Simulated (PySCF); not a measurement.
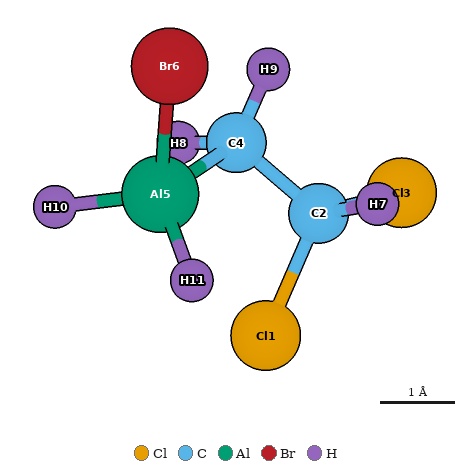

Fig. 1: The structure as given in the input (ball-and-stick view, seen at a tilt; atoms are numbered from 1 in the order of the input). Sticks mark near contacts.

# NMR shielding calculation of C2H5AlBrCl2 (charge −1)

System: C2H5AlBrCl2, charge −1, SMILES ClC(Cl)[CH2][AlH2-][Br].
Method: GIAO KT2/pcSseg-1 NMR shielding, non-relativistic, IEF-PCM chloroform (PySCF 2.14.0).

The geometry comes from this level: GFN2-xTB, MD frame at 11601 fs, 500 K. Figures and captions count atoms from 1; the log counts them from 0 in places.

**The input**
```
{"job": {"kind": "nmr", "xc": "KT2", "basis": "pcSseg-1", "pop": false, "solvent": "chloroform"}, "charge": -1, "multiplicity": 1}
Cl    -1.181179    -0.031515    -2.492187
C     -0.499066     1.554328    -3.071355
Cl    -1.136687     1.985234    -4.676783
C     -0.609705     2.533745    -1.936926
Al     0.262203     1.633564    -0.290250
Br     1.908255     3.104217     0.272416
H      0.663050     1.484725    -3.395129
H     -1.639469     2.709598    -1.567924
H     -0.389531     3.520589    -2.383144
H     -0.984034     1.658058     0.703914
H      1.082931     0.288915    -0.279475
```

The first line tells a small driver script what to run in PySCF; the rest is the geometry in Å.

Launched with:
```bash
OMP_NUM_THREADS=1 python <driver script> task.json out
```

**Output**
```
coarse grid: 49040 points
cycle   1  E = -3836.1575946354  dE = -9.800e-01  |g| = 6.973e-01  |ddm| = 3.045e+00
cycle   2  E = -3836.0837696087  dE =  7.383e-02  |g| = 7.644e-01  |ddm| = 1.549e+00
cycle   3  E = -3836.2238953959  dE = -1.401e-01  |g| = 2.394e-01  |ddm| = 1.089e+00
cycle   4  E = -3836.2374487099  dE = -1.355e-02  |g| = 6.768e-02  |ddm| = 2.716e-01
cycle   5  E = -3836.2384278094  dE = -9.791e-04  |g| = 2.447e-02  |ddm| = 8.843e-02
cycle   6  E = -3836.2385580077  dE = -1.302e-04  |g| = 9.128e-03  |ddm| = 3.130e-02
cycle   7  E = -3836.2385783006  dE = -2.029e-05  |g| = 8.524e-04  |ddm| = 1.040e-02
cycle   8  E = -3836.2385783731  dE = -7.253e-08  |g| = 4.098e-04  |ddm| = 1.347e-03
final grid: 97736 points
cycle   9  E = -3836.2386053381  dE = -3.712e-08  |g| = 5.882e-04  |ddm| = 2.070e-03
cycle  10  E = -3836.2386052470  dE =  9.110e-08  |g| = 8.359e-04  |ddm| = 1.868e-03
cycle  11  E = -3836.2386054311  dE = -1.842e-07  |g| = 5.517e-05  |ddm| = 1.102e-03
cycle  12  E = -3836.2386054319  dE = -7.212e-10  |g| = 1.576e-05  |ddm| = 6.982e-05
```

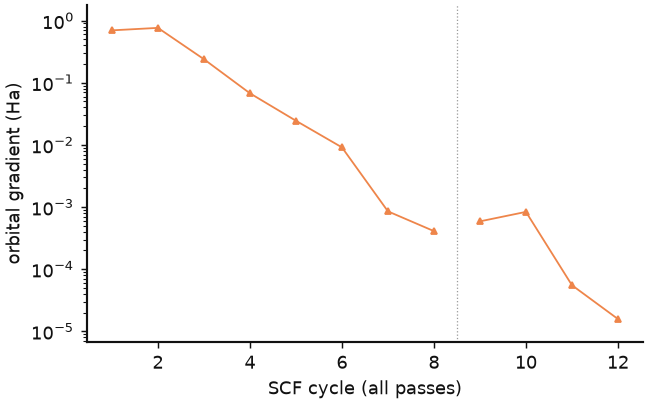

Fig. 2: Convergence of the self-consistent field: orbital gradient against the SCF cycle. The dotted line marks the change from a coarse to the final integration grid. The first 8 cycles use a coarse grid, the final grid takes over at cycle 9, and the field converges after 12 cycles in all.

```
converged SCF energy = -3836.2386054319

GIAO shielding tensors (ppm)
atom      isotropic    diamagn.    paramagn.     s11        s22        s33       span
  0 Cl     596.834    1149.265    -552.431    279.055    507.988   1003.459    724.404
  1 C       82.535     245.196    -162.661     39.467     90.068    118.070     78.604
  2 Cl     602.348    1144.737    -542.389    307.675    513.000    986.370    678.695
  3 C      130.948     248.924    -117.977     83.291    134.053    175.499     92.207
  4 Al     443.740     795.152    -351.413    426.420    431.682    473.117     46.696
  5 Br    2792.408    3129.126    -336.718   2632.567   2822.133   2922.524    289.958
  6 H       22.406      25.838      -3.432     17.041     23.193     26.984      9.943
  7 H       28.514      29.909      -1.396     27.140     28.841     29.560      2.420
  8 H       30.045      29.377       0.668     25.789     29.595     34.750      8.962
  9 H       27.376      29.245      -1.869     23.390     26.715     32.024      8.634
 10 H       27.111      29.262      -2.151     22.359     27.317     31.656      9.297
```

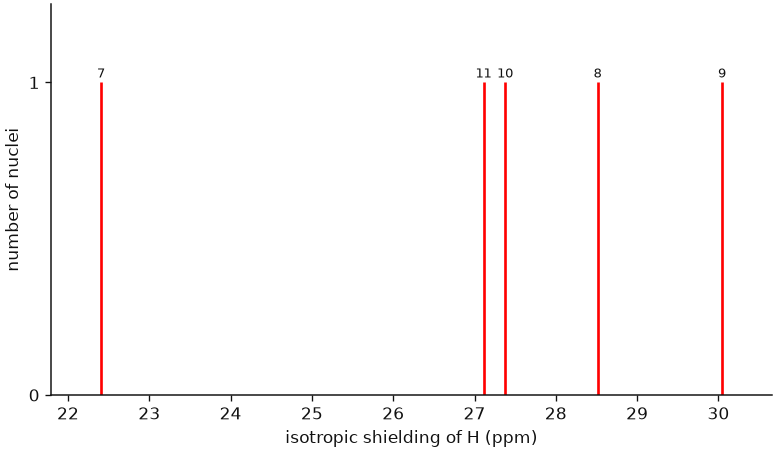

Fig. 3: Isotropic shieldings of the hydrogen nuclei in this fixed geometry, labelled by atom number; shielding grows to the right, so chemical shift grows to the left. The least shielded is H7 (22.4 ppm), the most shielded H9 (30.0 ppm).

**Summary**

| quantity | value |
| --- | --- |
| outcome | converged |
| total energy | −3836.238605 hartree |
| HOMO | −4.88 eV |
| LUMO | −0.53 eV |
| isotropic shielding, Cl | 596.8 to 602.3 ppm |
| isotropic shielding, C | 82.5 to 130.9 ppm |
| isotropic shielding, Al | 443.7 ppm |
| isotropic shielding, Br | 2792.4 ppm |
| isotropic shielding, H | 22.4 to 30.0 ppm |
| hardware | 1 CPU thread, shared host |
| wall time | 24 s |
| peak memory | 0.8 GiB |

**Notes**

Spin–orbit coupling is left out, which matters for the heavy atoms.

Hardware used: one thread of Arm Neoverse N1. The machine was shared with other jobs.
